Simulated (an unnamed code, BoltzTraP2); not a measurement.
## CsNaBr2 (invented, alpha-NaFeO2 type): deformation potentials from strained cells

Aim: how do the band edges of CsNaBr2 (invented, alpha-NaFeO2 type) move and split under small strains? The cell was relaxed beforehand at this level; its volume lies 2.8 % under that of the starting entry.

Method: DFT PBEsol, scalar-relativistic, plane waves, PAW, in the unnamed code.

## (1) Starting point

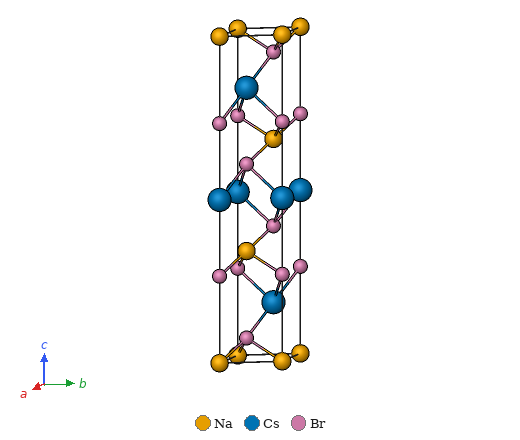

The starting structure, seen slightly off an axis (sodium orange, caesium blue, bromine pink). This picture shows the conventional cell, with its axes. Bonds to atoms that aren't drawn are left out. Some periodic images of atoms are drawn too.

As a file:

```cif
data_structure
_symmetry_space_group_name_H-M 'P 1'
_symmetry_Int_Tables_number 1
_cell_length_a 8.2050
_cell_length_b 8.2050
_cell_length_c 8.2050
_cell_angle_alpha 32.312
_cell_angle_beta 32.312
_cell_angle_gamma 32.312
_cell_volume 140.30
loop_
_atom_site_label
_atom_site_type_symbol
_atom_site_fract_x
_atom_site_fract_y
_atom_site_fract_z
_atom_site_occupancy
Na1 Na 0.00000 0.00000 0.00000 1
Cs2 Cs 0.50000 0.50000 0.50000 1
Br3 Br 0.26627 0.26627 0.26627 1
Br4 Br 0.73373 0.73373 0.73373 1
```

## (2) Tighter thresholds

The runs that follow take small differences, which need a base closer to rest than an ordinary relaxation gives.

The input, input.yaml:

```yaml
crystal:
  lattice:
    - [2.2830543334, 1.3181222036, 7.7699795331]
    - [-2.2830543334, 1.3181222036, 7.7699795331]
    - [0.0, -2.6362438982, 7.7699796194]
  atoms:
    - { symbol: Na, position: [1.0, 0.0, 0.0] }
    - { symbol: Cs, position: [0.5, 0.5, 0.5] }
    - { symbol: Br, position: [0.2662742341, 0.2662742341, 0.2662742341] }
    - { symbol: Br, position: [0.7337257659, 0.7337257659, 0.7337257659] }
kpoints:
  mp_grid: { grid: [6, 6, 6] }
hamiltonian:
  xc: pbesol
scf:
  occupations: { method: fixed }
output:
  forces: true
  stress: true
  eigenvalues: true
relax:
  adjacent_minimum: "off"
  f_tol: 0.001
  max_steps: 60
  cell: { stress_tol: 0.01 }
```

Launch:

```sh
> dft run input.yaml --threads 2 --pin off --max-ram 5120MiB --backend cpu --events-out ev --progress --plain --runs-dir out
```

Numbers of over 12 decimals in the logs are rounded to 6 here.

Log:

```text
[...]
cell:  # Å, volume = 140.4029 Å³
    - [2.282195, 1.317626, 7.781801]
    - [-2.282195, 1.317626, 7.781801]
    - [0, -2.635252, 7.781801]
  atoms:
    - { symbol: Na, position: [1.0, 0.0, 5.551115123125783e-17] }
    - { symbol: Cs, position: [0.500000, 0.500000, 0.500000] }
    - { symbol: Br, position: [0.266304, 0.266304, 0.266304] }
    - { symbol: Br, position: [0.733696, 0.733696, 0.733696] }
[key lines of the parts left out:]
SCF converged after 6 iterations
Free energy (F): -12541.143957 eV
Fermi energy:    1.856867 eV
P = ⅓ Tr σ = -0.0032 GPa (-0.032 kbar)
```

Wall time 12 s (2 threads of Arm Neoverse V2, shared host); peak memory 0.43 GiB; 23 s of CPU time.

Relaxation path:

| step | energy less that of the first step (eV) | largest force component (eV/Å) | pressure (GPa) | volume (Å³) |
| --- | --- | --- | --- | --- |
| 1 | 0.0000 | 0.0036 | 0.02 | 140.30 |
| 2 | 0.0000 | 0.0007 | 0.01 | 140.36 |
| 3 | 0.0000 | 0.0005 | 0.00 | 140.40 |
| 4* | 0.0000 | 0.0005 | 0.00 | 140.40 |

Relaxation steps marked * repeat the geometry before them on a plane-wave basis chosen anew for their cell, so energy and pressure can jump there.

Forces are held to the 12 operations that the run works with; a distortion that breaks them can't arise in this run.

| conventional cell, symmetrised | before | after | change |
| --- | --- | --- | --- |
| a (Å) | 4.566 | 4.564 | -0.0 % |
| b (Å) | 4.566 | 4.564 | -0.0 % |
| c (Å) | 23.310 | 23.345 | +0.2 % |
| volume (Å³/atom) | 35.07 | 35.10 | +0.1 % |

The relaxed structure:

```xyz
4
Lattice="2.2822 1.3176 7.7818 -2.2822 1.3176 7.7818 0.0000 -2.6353 7.7818" Properties=species:S:1:pos:R:3 pbc="T T T"
Na    2.2822    1.3176    7.7818
Cs    0.0000    0.0000   11.6727
Br    0.0000    0.0000    6.2170
Br    0.0000    0.0000   17.1284
```

Numbers from this step:

```yaml
free_energy: -12541.1440 eV
pressure: -0.003210 GPa
energy_per_atom: -3135.2860 eV
volume_per_atom: 35.10 Å³
vbm_k: 0, 0, 0
cbm_k: 0, 0, 0
gap_on_the_ground_state_mesh: 3.943 eV
direct_gap_on_the_ground_state_mesh: 3.943 eV
```

## (3) Effective masses

The curvature is taken from levels at small steps around each extremum, in 13 directions and at two step lengths.

The input, input.yaml:

```yaml
crystal:
  lattice:
    - [2.2821949649, 1.3176260472, 7.7818005972]
    - [-2.2821949649, 1.3176260472, 7.7818005972]
    - [0.0, -2.6352515848, 7.7818006835]
  atoms:
    - { symbol: Na, position: [1.0, 0.0, 0.0] }
    - { symbol: Cs, position: [0.5, 0.5, 0.5] }
    - { symbol: Br, position: [0.2663044792, 0.2663044792, 0.2663044792] }
    - { symbol: Br, position: [0.7336955208, 0.7336955208, 0.7336955208] }
kpoints:
  mp_grid: { grid: [6, 6, 6] }
hamiltonian:
  xc: pbesol
scf:
  occupations: { method: gaussian, width: 0.01 }
  n_extra_bands: 10
output:
  eigenvalues: true
  eigenstates:
    kpoints:
      - [0.0, 0.0, 0.0]
      - [0.002905781, -0.002905781, 0.0]
      - [0.001677654, 0.001677654, -0.003355307]
      - [0.009908096, 0.009908096, 0.009908096]
      - [0.003240978, -0.000868417, -0.00237256]
      - [0.000868417, -0.003240978, 0.00237256]
      - [0.009060779, 0.004951385, 0.007006082]
      - [-0.004951385, -0.009060779, -0.007006082]
      [... 204 more points cut here ...]
checkpoint:
  read: start.run
  write: ck
  compress: false
  write_wavefunctions: false
  write_every: 100000
```

Log:

```text
Warning: checkpoint.read: basis.xc_grid differs: saved 2, current 1 (points along each axis for each point of the dense box; where the key is left out runs that use forces, runs that use the stress, dielectric runs by a finite field, finite-displacement phonons, runs of phonons.displacement_patterns under a GGA or a meta-GGA, phonons by method: dfpt, dielectric runs by the response, runs on support functions, runs on [...]
[...]
--- Band table (eV; the first three rows and the last of 32) ---
  k-point 0: bands = [... 12 lower, 1.3867, 1.7296, 1.7296, 1.8569, 5.8003, 7.6108, 8.0657, 8.6795, ... 6 higher]
  k-point 1: bands = [... 12 lower, 1.3225, 1.3862, 1.7054, 1.7348, 6.4857, 7.7135, 8.0960, 8.9490, ... 6 higher]
  k-point 2: bands = [... 12 lower, 1.1669, 1.1886, 1.6403, 1.6695, 7.1509, 7.6756, 9.0949, 9.1831, ... 6 higher]
  k-point 31: bands = [... 12 lower, 1.5208, 1.5208, 1.5866, 1.5866, 6.9752, 7.2093, 7.3736, 8.8596, ... 6 higher]
[key lines of the parts left out:]
SCF converged after 2 iterations
Free energy (F): -12541.144057 eV
Fermi energy:    3.828590 eV
```

Run time: 18 s. Hardware: 2 threads; peak memory 0.6 GiB.

Numbers from this step:

| Property | Result |
| --- | --- |
| free energy | -12541.1441 eV |
| gap | 3.943 eV |
| least direct gap at the extrema | 3.943 eV |

Principal masses from central differences at 0.008 and 0.03 1/Å; none where several bands meet, where no mass tensor could be fitted or where the gap at the point is too small for a parabola. Band extrema:

| band | point | k1 | k2 | k3 | valleys in the zone | degeneracy | E - E_VBM (eV) | direct gap there (eV) | m1 (m_e) | m2 (m_e) | m3 (m_e) | DOS mass of one valley (m_e) | conductivity mass (m_e) | non-parabolicity (1/eV) |
| --- | --- | --- | --- | --- | --- | --- | --- | --- | --- | --- | --- | --- | --- | --- |
| conduction | Γ | 0 | 0 | 0 | 1 | 1 | 3.943 | 3.943 | 0.334 | 0.334 | 0.34 | 0.336 | 0.336 | - |
| conduction | F | 0 | -0.5 | -0.5 | 3 | 1 | 4.839 | 5.159 | 0.422 | 0.679 | 1.65 | 0.78 | 0.675 | - |
| valence | Γ | 0 | 0 | 0 | 1 | 1 | 0 | 3.943 | 0.554 | 1.81 | 1.81 | 1.22 | 1.03 | - |
| valence | (0.25,0.39,0.64) | 0.2477 | 0.3867 | -0.361 | 12 | 1 | -0.0961 | 5.519 | 0.798 | 2.44 | 7.97 | 2.49 | 1.68 | - |

The refined gap is 3.943 eV, within a few meV of the value on the ground-state mesh. Spin–orbit coupling is left out, and with these heavy atoms it can move the edges and change the masses.

## (4) Strained cell: uniform, +0.5 %

Uniform scaling of the cell gives the volume potentials and the stiffness against it.

The cell differs from the one that the last finished run ended in (a 8.216 → 8.257 Å, b 8.216 → 8.257 Å, c 8.216 → 8.257 Å).

The input, input.yaml:

```yaml
crystal:
  lattice:
    - [2.2936059398, 1.3242141775, 7.8207096002]
    - [-2.2936059398, 1.3242141775, 7.8207096002]
    - [0.0, -2.6484278428, 7.8207096869]
  atoms:
    - { symbol: Na, position: [1.0, 0.0, 0.0] }
    - { symbol: Cs, position: [0.5, 0.5, 0.5] }
    - { symbol: Br, position: [0.2663044792, 0.2663044792, 0.2663044792] }
    - { symbol: Br, position: [0.7336955208, 0.7336955208, 0.7336955208] }
kpoints:
  mp_grid: { grid: [6, 6, 6] }
hamiltonian:
  xc: pbesol
scf:
  occupations: { method: gaussian, width: 0.01 }
  n_extra_bands: 7
output:
  forces: true
  stress: true
  eigenvalues: true
  eigenstates: { kpoints: [[0.0, 0.0, 0.0], [0.0, 0.0, 0.0]] }
  write_potential: true
  volumetric_format: npy
relax:
  adjacent_minimum: "off"
  f_tol: 0.002
  max_steps: 30
```

Log:

```text
[...]
--- Relaxed structure (3 steps of the walk, 3 accepted, 0 SCFs on fresh bases) ---
  F+E_penalty+E_count = -12541.14238052 eV   max|allowed force component| = 1.451e-5 eV/Å
  atoms:
    - { symbol: Na, position: [1.0, 1.1102230246251565e-16, 0.0] }
    - { symbol: Cs, position: [0.5, 0.5, 0.5] }
    - { symbol: Br, position: [0.266092, 0.266092, 0.266092] }
    - { symbol: Br, position: [0.733908, 0.733908, 0.733908] }
[key lines of the parts left out:]
SCF converged after 4 iterations
Free energy (F): -12541.142381 eV
Fermi energy:    3.694271 eV
P = ⅓ Tr σ = -0.2317 GPa (-2.317 kbar)
```

It took 10 s on 2 threads; peak memory 0.44 GiB; 20 s of CPU time.

No atom moved by 0.005 Å in the relaxation.

From the run's Fermi level; bands 1 to 16 are filled. Levels at the listed points:

| k1 | k2 | k3 | band 14 (eV) | band 15 (eV) | band 16 (eV) | band 17 (eV) | band 18 (eV) | band 19 (eV) |
| --- | --- | --- | --- | --- | --- | --- | --- | --- |
| 0 | 0 | 0 | -2.078 | -2.078 | -1.96 | 1.96 | 3.8 | 4.237 |
| 0 | 0 | 0 | -2.078 | -2.078 | -1.96 | 1.96 | 3.8 | 4.237 |

The pressure is -0.23 GPa.

## (5) Strained cell: uniform, -0.5 %

The opposite sign, so that central differences cancel the even orders.

The cell differs from the one that the last finished run ended in (a 8.257 → 8.175 Å, b 8.257 → 8.175 Å, c 8.257 → 8.175 Å).

input.yaml, as its differences from that of step 4:

```diff
@@ -2,5 +2,5 @@
   lattice:
-    - [2.2936059398, 1.3242141775, 7.8207096002]
-    - [-2.2936059398, 1.3242141775, 7.8207096002]
-    - [0.0, -2.6484278428, 7.8207096869]
+    - [2.2707839901, 1.311037917, 7.7428915943]
+    - [-2.2707839901, 1.311037917, 7.7428915943]
+    - [0.0, -2.6220753269, 7.7428916801]
   atoms:
```

Log:

```text
[...]
Crystal: 4 atoms, lattice volume = 138.307 Å³
Basis set: ecut = 420 eV, 2749 PW (Γ), FFT grids on a1−a2, a2, −a2+a3, exchange–correlation on 64×120×64 points (8 copies of the dense FFT grid, shifted against one another)
Bands: 23, of which v1, the nominal top of the filled ones, is band 16 counted from 1 (15 counted from 0)
Symmetry: 12 space group operations
[...]
--- Relaxed structure (3 steps of the walk, 3 accepted, 0 SCFs on fresh bases) ---
  F+E_penalty+E_count = -12541.14239549 eV   max|allowed force component| = 7.283e-6 eV/Å
  atoms:
    - { symbol: Na, position: [1.0, 0.0, 0.0] }
    - { symbol: Cs, position: [0.5, 0.5, 0.500000] }
    - { symbol: Br, position: [0.266498, 0.266498, 0.266498] }
    - { symbol: Br, position: [0.733502, 0.733502, 0.733502] }
[key lines of the parts left out:]
SCF converged after 4 iterations
Free energy (F): -12541.142395 eV
Fermi energy:    3.966103 eV
P = ⅓ Tr σ = 0.2453 GPa (2.453 kbar)
```

It took 10 s on 2 threads; peak memory 0.44 GiB; 20 s of CPU time.

No atom moved by 0.005 Å in the relaxation.

From the run's Fermi level; bands 1 to 16 are filled. Levels at the listed points:

| k1 | k2 | k3 | band 14 (eV) | band 15 (eV) | band 16 (eV) | band 17 (eV) | band 18 (eV) | band 19 (eV) |
| --- | --- | --- | --- | --- | --- | --- | --- | --- |
| 0 | 0 | 0 | -2.121 | -2.121 | -1.984 | 1.984 | 3.764 | 4.236 |
| 0 | 0 | 0 | -2.121 | -2.121 | -1.984 | 1.984 | 3.764 | 4.236 |

The pressure is 0.25 GPa.

## (6) Strained cell: along x, +0.5 %

A stretch along x gives the potentials and stresses for that axis.

The cell differs from the one that the last finished run ended in (a 8.175 → 8.219 Å, b 8.175 → 8.219 Å, c 8.175 → 8.216 Å).

input.yaml, as its differences from that of step 5:

```diff
@@ -2,5 +2,5 @@
   lattice:
-    - [2.2707839901, 1.311037917, 7.7428915943]
-    - [-2.2707839901, 1.311037917, 7.7428915943]
-    - [0.0, -2.6220753269, 7.7428916801]
+    - [2.2936059398, 1.3176260472, 7.7818005972]
+    - [-2.2936059398, 1.3176260472, 7.7818005972]
+    - [0.0, -2.6352515848, 7.7818006835]
   atoms:
```

Log:

```text
[...]
Crystal: 4 atoms, lattice volume = 141.105 Å³
Basis set: ecut = 420 eV, 2807 PW (Γ), FFT grids on a1−a2, a2, −a2+a3, exchange–correlation on 64×120×64 points (8 copies of the dense FFT grid, shifted against one another)
Bands: 23, of which v1, the nominal top of the filled ones, is band 16 counted from 1 (15 counted from 0)
Symmetry: 4 space group operations
[...]
--- Relaxed structure (3 steps of the walk, 3 accepted, 0 SCFs on fresh bases) ---
  F+E_penalty+E_count = -12541.14370356 eV   max|allowed force component| = 3.026e-6 eV/Å
  atoms:
    - { symbol: Na, position: [1.000000, -1.1102230246251565e-16, 5.551115123125783e-17] }
    - { symbol: Cs, position: [0.500000, 0.500000, 0.500000] }
    - { symbol: Br, position: [0.265800, 0.265800, 0.267164] }
    - { symbol: Br, position: [0.734200, 0.734200, 0.732836] }
[key lines of the parts left out:]
SCF converged after 4 iterations
Free energy (F): -12541.143704 eV
Fermi energy:    3.785002 eV
P = ⅓ Tr σ = -0.0759 GPa (-0.759 kbar)
```

Wall time 21 s (2 threads); peak memory 0.5 GiB; 41 s of CPU time.

Hardly anything moved in the relaxation; the energy changed by under 0.2 meV an atom.

From the run's Fermi level; bands 1 to 16 are filled. Levels at the listed points:

| k1 | k2 | k3 | band 14 (eV) | band 15 (eV) | band 16 (eV) | band 17 (eV) | band 18 (eV) | band 19 (eV) |
| --- | --- | --- | --- | --- | --- | --- | --- | --- |
| 0 | 0 | 0 | -2.098 | -2.094 | -1.967 | 1.967 | 3.796 | 4.235 |
| 0 | 0 | 0 | -2.098 | -2.094 | -1.967 | 1.967 | 3.796 | 4.235 |

## (7) Strained cell: along x, -0.5 %

The opposite sign, so that central differences cancel the even orders.

The cell differs from the one that the last finished run ended in (γ 32.4 → 32.1°; other edges change by under 0.2 %).

input.yaml, as its differences from that of step 6:

```diff
@@ -2,4 +2,4 @@
   lattice:
-    - [2.2936059398, 1.3176260472, 7.7818005972]
-    - [-2.2936059398, 1.3176260472, 7.7818005972]
+    - [2.2707839901, 1.3176260472, 7.7818005972]
+    - [-2.2707839901, 1.3176260472, 7.7818005972]
     - [0.0, -2.6352515848, 7.7818006835]
```

Log:

```text
[...]
Crystal: 4 atoms, lattice volume = 139.701 Å³
Basis set: ecut = 420 eV, 2783 PW (Γ), FFT grids on a1−a2, a2, −a2+a3, exchange–correlation on 64×120×64 points (8 copies of the dense FFT grid, shifted against one another)
Bands: 23, of which v1, the nominal top of the filled ones, is band 16 counted from 1 (15 counted from 0)
Symmetry: 4 space group operations
[...]
--- Relaxed structure (3 steps of the walk, 3 accepted, 0 SCFs on fresh bases) ---
  F+E_penalty+E_count = -12541.14373656 eV   max|allowed force component| = 3.232e-4 eV/Å
  atoms:
    - { symbol: Na, position: [1.000000, -1.1102230246251565e-16, -5.551115123125783e-17] }
    - { symbol: Cs, position: [0.500000, 0.500000, 0.5] }
    - { symbol: Br, position: [0.266787, 0.266787, 0.265423] }
    - { symbol: Br, position: [0.733213, 0.733213, 0.734577] }
[key lines of the parts left out:]
SCF converged after 4 iterations
Free energy (F): -12541.143737 eV
Fermi energy:    3.872360 eV
P = ⅓ Tr σ = 0.0731 GPa (0.731 kbar)
```

It took 20 s on 2 threads; peak memory 0.51 GiB; 39 s of CPU time.

Hardly anything moved in the relaxation; the energy changed by under 0.2 meV an atom.

From the run's Fermi level; bands 1 to 16 are filled. Levels at the listed points:

| k1 | k2 | k3 | band 14 (eV) | band 15 (eV) | band 16 (eV) | band 17 (eV) | band 18 (eV) | band 19 (eV) |
| --- | --- | --- | --- | --- | --- | --- | --- | --- |
| 0 | 0 | 0 | -2.104 | -2.1 | -1.977 | 1.977 | 3.769 | 4.239 |
| 0 | 0 | 0 | -2.104 | -2.1 | -1.977 | 1.977 | 3.769 | 4.239 |

[end of part 1 of 2]

[Launcher and loader lines and one remark on files are left out of these logs.]

[Logs are printed without paths, hosts, clocks, repeated set-up lines and the standing remarks that a program may print on its own settings, such as how far it seeks lower states.]

[Hosts, paths, dates, database ids (printed as entryN), source tags and the programs' standing remarks are cut or masked in the printed files.]
